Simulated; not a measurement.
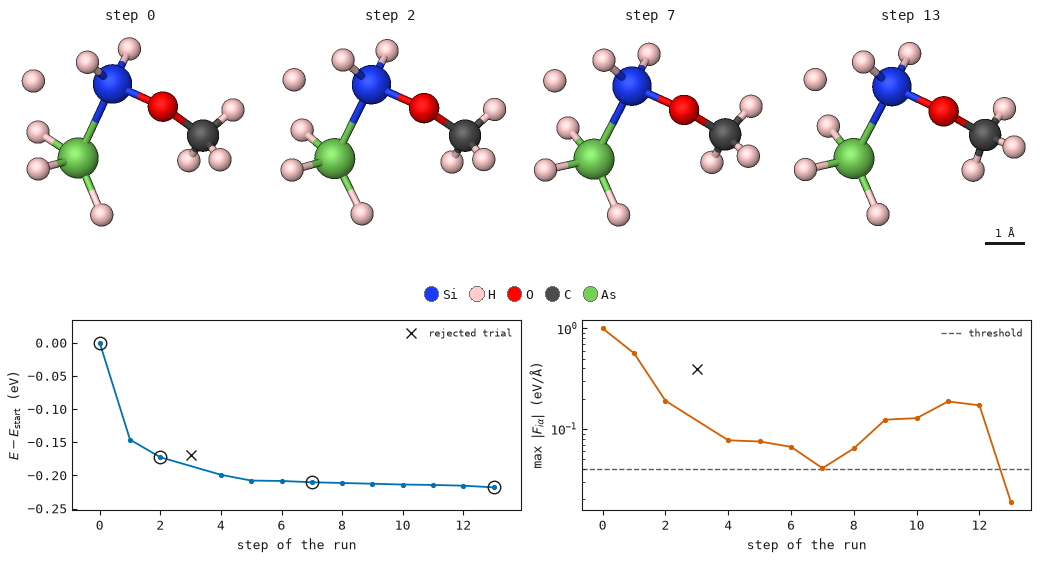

Frames of a constrained relaxation of CH$_{9}$AsOSi, marked on the history of the run. A ball-and-stick model, seen at a tilt.

The reaction that was planned forms Si1–As8, H2–H7 and breaks Si1–H2, H7–As8 (atoms numbered from 1 in input order).

Method: RKS PBE0-D4/def2-SVP.

Input file:
```yaml
crystal:
  periodic: [false, false, false]
  atoms:
    - {symbol: Si, position_ang: [0.618800, -0.264100, 0.913800]}
    - {symbol: H, position_ang: [2.420000, -1.343700, -0.132000]}
    - {symbol: O, position_ang: [-0.653700, 0.734600, 1.153700]}
    - {symbol: C, position_ang: [-1.917700, 0.606500, 0.583000]}
    - {symbol: H, position_ang: [0.275800, -1.626200, 1.336400]}
    - {symbol: H, position_ang: [1.555000, 0.510300, 1.715300]}
    - {symbol: H, position_ang: [1.859600, -1.379900, -1.540100]}
    - {symbol: As, position_ang: [0.827600, -0.282400, -1.415700]}
    - {symbol: H, position_ang: [-2.544700, -0.049900, 1.192500]}
    - {symbol: H, position_ang: [-2.378700, 1.594100, 0.529100]}
    - {symbol: H, position_ang: [-1.851500, 0.183500, -0.432000]}
    - {symbol: H, position_ang: [1.889600, 0.733200, -1.511000]}
    - {symbol: H, position_ang: [-0.100100, 0.584000, -2.393100]}
basis:
  gaussian: {orbitals: def2-SVP}
hamiltonian: {xc: pbe0, dispersion: d4}
relax: {f_tol: 0.04, max_steps: 150, escape_saddle: false, constraints: [{distance: [0, 7]}, {distance: [1, 6]}, {distance: [0, 1]}, {distance: [6, 7]}]}
```

Command:
```bash
dft run in.yaml --threads 8 --pin off --events-out ev --progress --plain --max-ram 19148MiB
```

### What happens along the run?

Over 12 accepted moves (13 points after the start) the energy falls by 0.218 eV. Largest force component left free by the constraints: 1 eV/Å at the start, 0.019 eV/Å at the end. The line search rejected the trial step at point 3 of the run, counted from 0. H10 moves most after the best rigid fit: 0.49 Å. Largest moves by element: H 0.49 Å, O 0.16 Å, As 0.14 Å, Si 0.13 Å, C 0.06 Å. Among the contacts that change: Si1–O3 1.635 → 1.678 Å, As8–H12 1.473 → 1.501 Å, As8–H13 1.602 → 1.575 Å, Si1–H6 1.456 → 1.480 Å. Among the angles between lasting bonds that change: Si1–As8–H12 97.1° → 105.8°, H12–As8–H13 90.3° → 97.3°, O3–Si1–H6 95.4° → 101.6°. Among other motions, groups turn about O3–C4 by about 30°. From step 0 to 2: H12 moves most (0.18 Å), energy −0.173 eV. From step 2 to 7: H12 moves most (0.24 Å), energy −0.038 eV. From step 7 to 13: H11 moves most (0.30 Å), energy −0.008 eV.

| step | E − E(0), eV | largest force component, eV/Å | note |
| --- | --- | --- | --- |
| 0 | 0.0000 | 1.0014 |  |
| 1 | -0.1461 | 0.5666 |  |
| 2 | -0.1726 | 0.1910 |  |
| 3 | -0.1685 | 0.3913 | rejected |
| 4 | -0.1990 | 0.0772 |  |
| 5 | -0.2078 | 0.0751 |  |
| 6 | -0.2084 | 0.0664 |  |
| 7 | -0.2103 | 0.0407 |  |
| 8 | -0.2114 | 0.0641 |  |
| 9 | -0.2125 | 0.1238 |  |
| 10 | -0.2138 | 0.1281 |  |
| 11 | -0.2144 | 0.1878 |  |
| 12 | -0.2155 | 0.1721 |  |
| 13 | -0.2180 | 0.0189 |  |

A run of the PBE0-D4/def2-SVP calculation behind this (13 atoms in its input) took 19 s of wall time on 8 threads of Arm Neoverse V1. The host was shared, so the time is rough. The program was a development build.
